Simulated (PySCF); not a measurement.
C$_{5}$H$_{11}$AsO

```yaml
atoms:
  - { symbol: C, position_ang: [-1.7333, -1.8007, -0.0929] }
  - { symbol: C, position_ang: [-0.4421, -1.0525, -0.4034] }
  - { symbol: As, position_ang: [-0.0194, 0.3085, 0.9769] }
  - { symbol: C, position_ang: [-1.1601, 1.7559, 0.2522] }
  - { symbol: C, position_ang: [1.6635, 0.9868, 0.0898] }
  - { symbol: C, position_ang: [2.6651, -0.0713, 0.2824] }
  - { symbol: O, position_ang: [2.8797, -0.9737, -0.4869] }
  - { symbol: H, position_ang: [-2.5713, -1.1068, -0.0143] }
  - { symbol: H, position_ang: [-1.6458, -2.3351, 0.8533] }
  - { symbol: H, position_ang: [-1.9610, -2.5232, -0.8754] }
  - { symbol: H, position_ang: [-0.5158, -0.5610, -1.3773] }
  - { symbol: H, position_ang: [0.3910, -1.7569, -0.4543] }
  - { symbol: H, position_ang: [-1.0442, 1.8426, -0.8273] }
  - { symbol: H, position_ang: [-0.8999, 2.7071, 0.7150] }
  - { symbol: H, position_ang: [-2.2055, 1.5491, 0.4776] }
  - { symbol: H, position_ang: [1.4436, 1.1481, -0.9655] }
  - { symbol: H, position_ang: [1.9505, 1.9163, 0.5806] }
  - { symbol: H, position_ang: [3.1963, -0.0267, 1.2579] }
```

Geometry: GFN2-xTB.

Theory: CAM-B3LYP/def2-SVPD, SCF density, gas phase in PySCF.

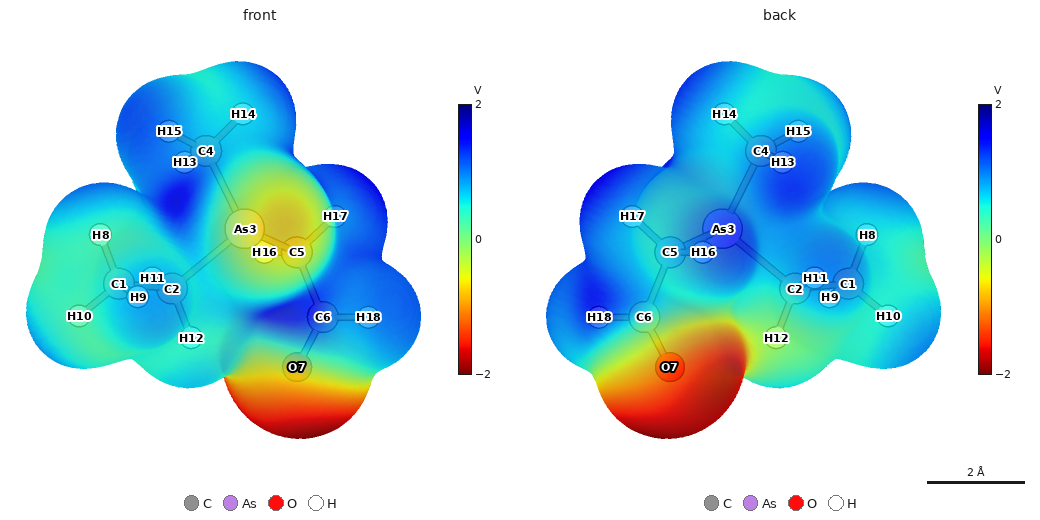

Figure 1. The electrostatic potential painted on the density surface at 0.004 e/bohr³, seen from the front and from behind; red is negative and blue positive.

### Describe the electrostatic potential map.

The most negative region (about −1.9 V, or −44 kcal/mol for a unit charge) lies over O7, the most positive (about +1.6 V, or +37 kcal/mol for a unit charge) over As3, C6 and H17. O7 is a likely acceptor of a hydrogen bond.

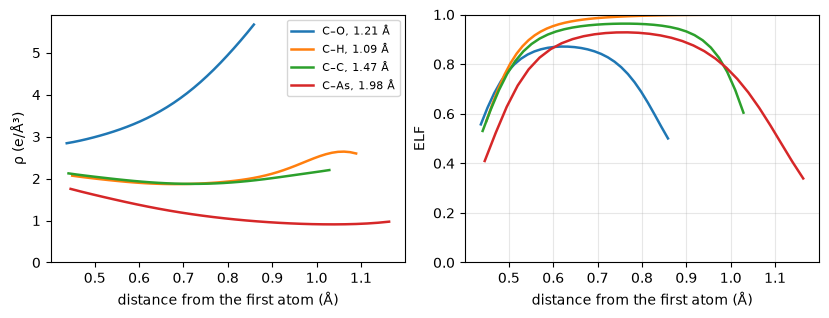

Figure 2. Electron density and electron localisation function along straight lines between neighbouring atoms. The curves leave out the atomic cores.

### What kind of bonding do the profiles show?

C–O (1.21 Å): the density is about 3.4 e/Å³ at the midpoint; the ELF peaks at about 0.85 between the atoms: a short, multiple covalent bond.
C–H (1.09 Å): the density is about 2 e/Å³ at the midpoint; the ELF climbs to about 1 towards the hydrogen, as it does in any bond to H: an ordinary covalent bond to hydrogen.
C–C (1.47 Å): ρ is about 1.9 e/Å³ halfway; the ELF peaks at about 0.95 between the atoms: localised, covalent bonding.
C–As (1.98 Å): ρ at the midpoint is about 0.91 e/Å³; the ELF peaks at about 0.95 between the atoms (a covalent bond).

Cost: the TDDFT CAM-B3LYP/def2-SVPD run behind this (18 atoms in its input) took 3.8 min on one thread of Intel Xeon at 2.5 GHz, with a peak memory of 1.2 GiB. The host was shared with other jobs.
